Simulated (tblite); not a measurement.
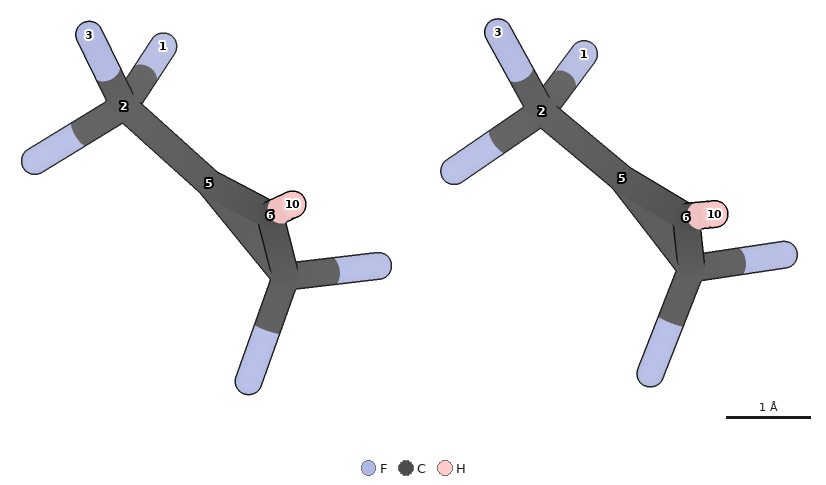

Two geometries of C4HF5, drawn at one scale. One is the start of a relaxation, the other its converged end. The picture is a stick view, seen from a free direction.

These are results of GFN2-xTB geometry optimisation, gas phase in tblite 0.8.0, not measurements. 

Q: Which geometry has the lower energy?

A: The left one is the relaxed one. The largest moves after the best rigid fit, 0.17 Å, are those of F atoms. By element the largest moves are F 0.17 Å, H 0.16 Å, C 0.14 Å. Among the contacts that change: C–C 1.414 → 1.473 Å, C–C 1.426 → 1.483 Å, C–F 1.377 → 1.339 Å, C–C 1.301 → 1.320 Å. Bond angles that change, for instance: C–C–C 136.5° → 148.5°, C–C–C 160.0° → 148.1°. After 24 geometry steps the energy has fallen by 6.74 kcal/mol.

Cost: the GFN2-xTB geometry optimisation behind this (10 atoms in its input) needed 0.1 s on one thread of Arm Neoverse V2, with a peak memory of 0.18 GiB. The host was shared, so the time is rough.
